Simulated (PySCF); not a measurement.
# TeC: what the fields show

```xyz
2

Te    0.0000    0.0000   -0.1605
C     0.0000    0.0000    1.7375
```

Core potentials replace the inner electrons of Te.

Method: PBE0/aug-cc-pVDZ(-PP), non-relativistic Hamiltonian with scalar-relativistic core potentials where named, at a bond length of 1.898 Å (PySCF 2.14.0).

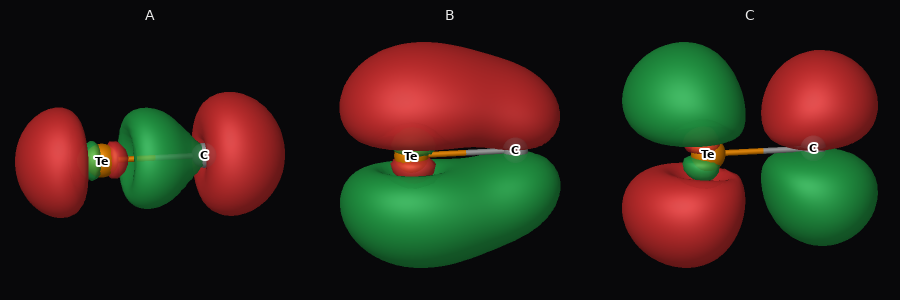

Figure 1. Three frontier orbitals, each drawn at the value that holds 80 % of its norm (green and red are the two phases), in no order; of a degenerate pair one member is drawn.

### Label each orbital by symmetry, say whether it is occupied, and order them by energy.

Orbital B: π, occupied, −8.27 eV; bonding, with no node between the atoms.
Orbital A: σ, occupied, −8.04 eV; shared between the atoms (Te 35 %, C 65 %).
Orbital C: π, empty, −2.86 eV; antibonding, with a node between the atoms.

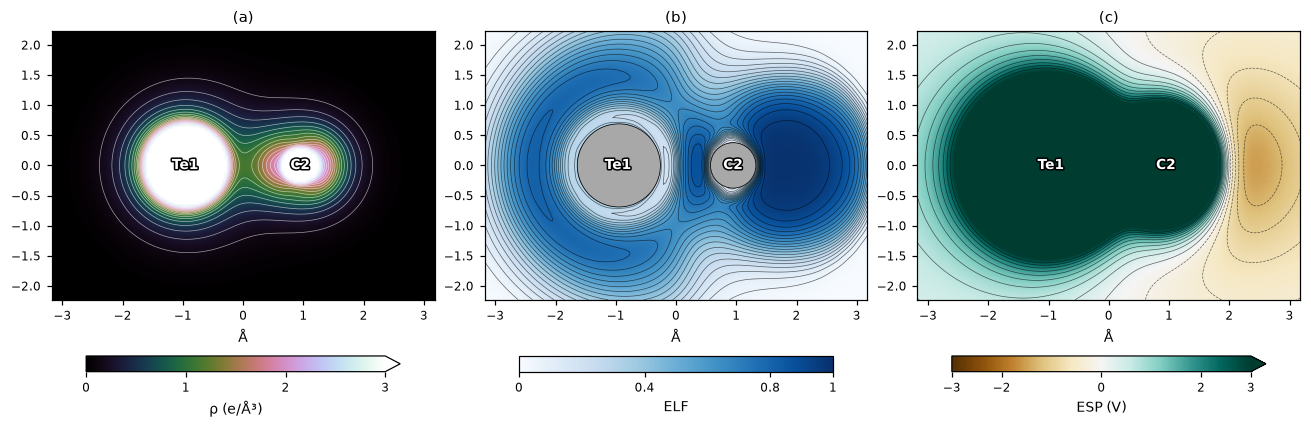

Figure 2. (a) electron density; (b) electron localisation function; (c) electrostatic potential on a plane that holds the molecular axis. Grey discs cover the atomic cores in the ELF map.

### Interpret the plot.

The plane passes through Te and C nuclei.
C–Te (1.90 Å): the density is about 1.1 e/Å³ at the midpoint; the ELF peaks at about 0.85 between the atoms, as expected for a covalent bond.
The ELF also peaks beside Te1 and C2, away from the bonds: lone-pair regions.
In this plane, outside the dense part of the molecule, the potential is most negative (−1.5 V) near C2.

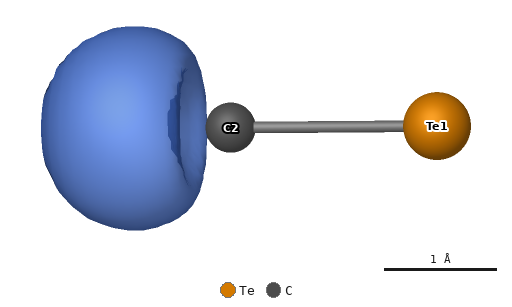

Figure 3. Isosurface of the ELF at 0.9 (blue), seen from one side. Core shells and regions of very low density are left out.

### What do the ELF domains correspond to?

At this value the surface marks out one lobe on C, pointing away from the bonds (lone pairs).

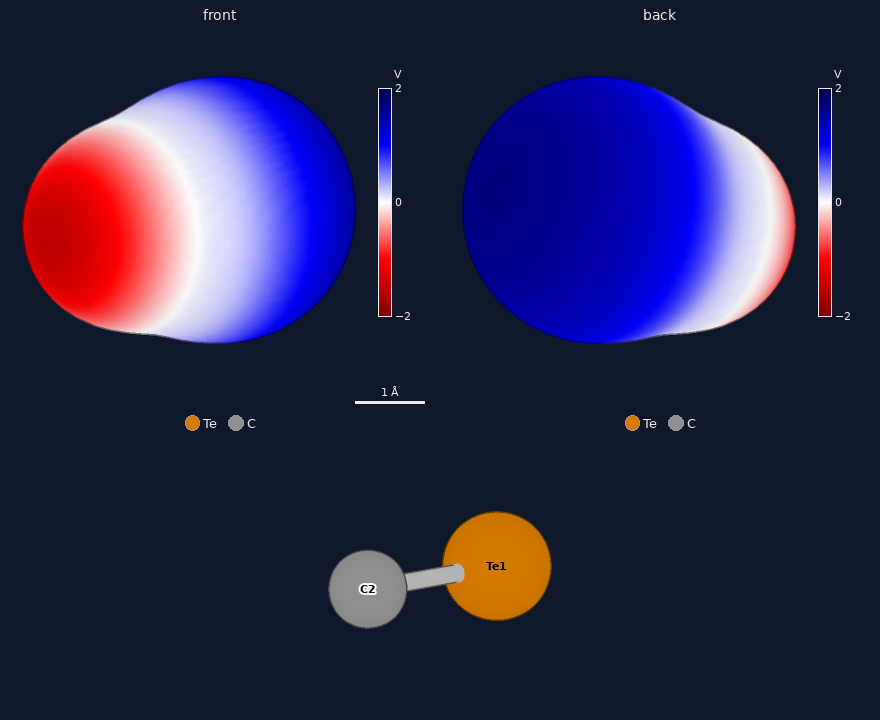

Figure 4. The molecular electrostatic potential painted on the density surface at 0.004 e/bohr³, seen from the front and from behind; red is negative and blue positive. The bare structure is drawn below in the same view.

### Where is the surface potential most negative and most positive?

The most negative region (about −1.5 V) lies over C2, the most positive (about +1.7 V) over Te1.
